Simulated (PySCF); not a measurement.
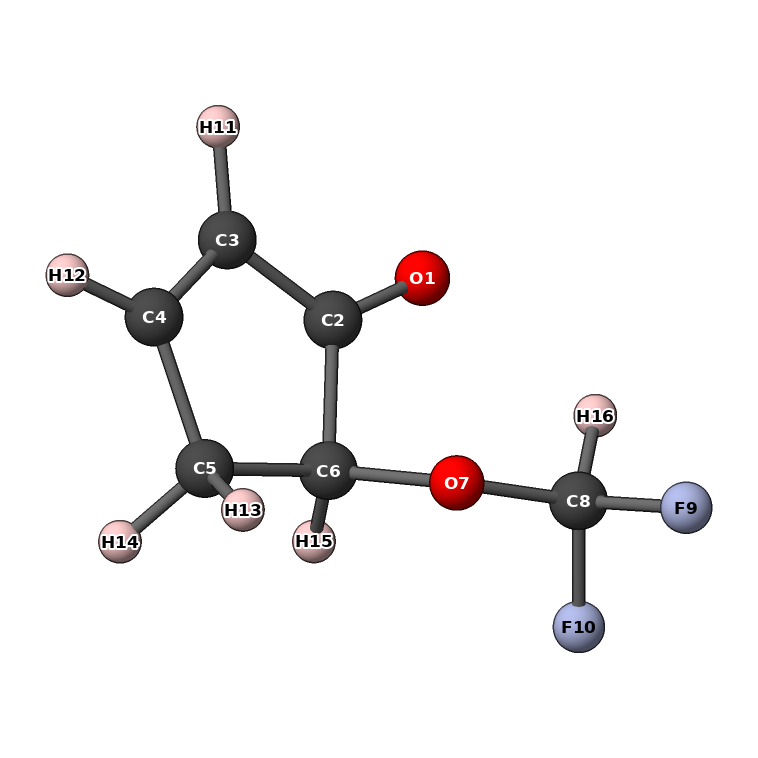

The questions are on isotropic NMR shieldings of the C atoms. Geometry: a frame of a GFN2-xTB molecular-dynamics simulation, not a minimum. Properties computed with GIAO PBE0/pcSseg-1 NMR shielding, non-relativistic, gas phase (PySCF 2.14.0).

Give the isotropic NMR shieldings of the C atoms atom by atom.

```json
{"atom": "C2", "σ (ppm)": "−22.1"}
{"atom": "C3", "σ (ppm)": "39.9"}
{"atom": "C4", "σ (ppm)": "1.5"}
{"atom": "C5", "σ (ppm)": "136.1"}
{"atom": "C6", "σ (ppm)": "109.3"}
{"atom": "C8", "σ (ppm)": "61.9"}
```

The PBE0/pcSseg-1 NMR shielding run behind this (16 atoms in its input) needed 86 s of wall time on one thread (processor not recorded).
